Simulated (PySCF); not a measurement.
**C$_{3}$H$_{8}$S$_{2}$ (SMILES CSCCS): density, localisation and related maps**

```csv
atom,x (Å),y (Å),z (Å)
C,-2.1922,0.0661,-0.2284
S,-1.0433,-1.3101,-0.0177
C,0.4158,-0.4294,0.6013
C,1.1395,0.3758,-0.4629
S,2.5838,1.2819,0.1738
H,-2.3484,0.6027,0.7205
H,-3.1508,-0.3694,-0.5451
H,-1.8637,0.7737,-1.0044
H,0.1343,0.2122,1.4521
H,1.0761,-1.2166,0.9990
H,0.4851,1.1622,-0.8696
H,1.4301,-0.2664,-1.3074
H,3.3293,0.1952,0.4711
```

Geometry: PBE0-D3(BJ)/def2-SVP.

Theory: PBE0/pcSseg-1, SCF density, gas phase, non-relativistic in PySCF 2.14.0.

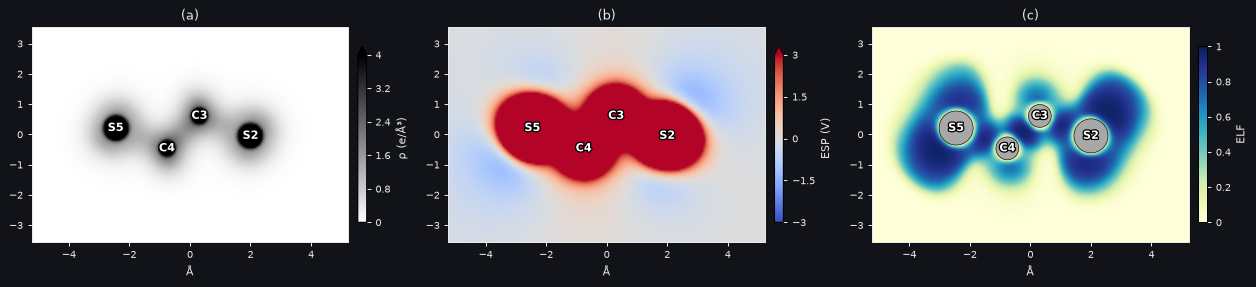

Figure 1. (a) total electron density; (b) molecular electrostatic potential; (c) ELF on the plane of atoms C3, C4 and S5. Grey discs cover the atomic cores in the ELF map.

### Describe what can be read from this map.

Atoms in the plane: S and C. C–C (1.52 Å): the density is about 1.7 e/Å³ at the midpoint; the ELF peaks at about 0.95 between the atoms; a shared electron pair. C–S (1.81 Å): ρ at the midpoint is about 1.2 e/Å³; the ELF peaks at about 0.90 between the atoms: localised, covalent bonding. The ELF also peaks beside S2 and S5, away from the bonds: lone-pair regions. In this plane, outside the dense part of the molecule, the potential is most negative (−1.2 V) near S2.

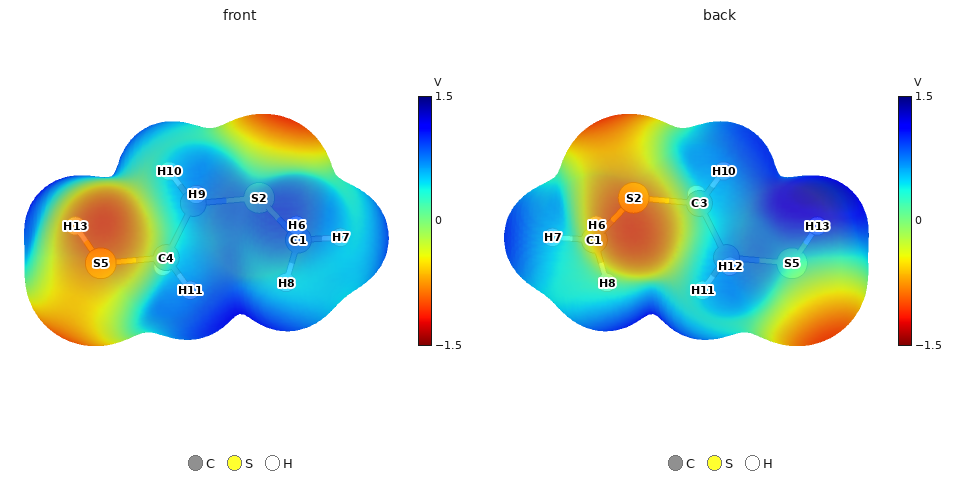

Figure 2. The molecular electrostatic potential painted on the density surface at 0.002 e/bohr³, seen from the front and from behind; red is negative and blue positive.

### Describe the electrostatic potential map.

The most negative region (about −1.0 V) lies over S2 and S5, the most positive (about +1.3 V) over H13.

The PBE0/pcSseg-1 NMR shielding run behind this (13 atoms in its input) needed 14 s (wall time) on one thread of Arm Neoverse V2, with a peak memory of 0.74 GiB. The host was shared with other jobs.
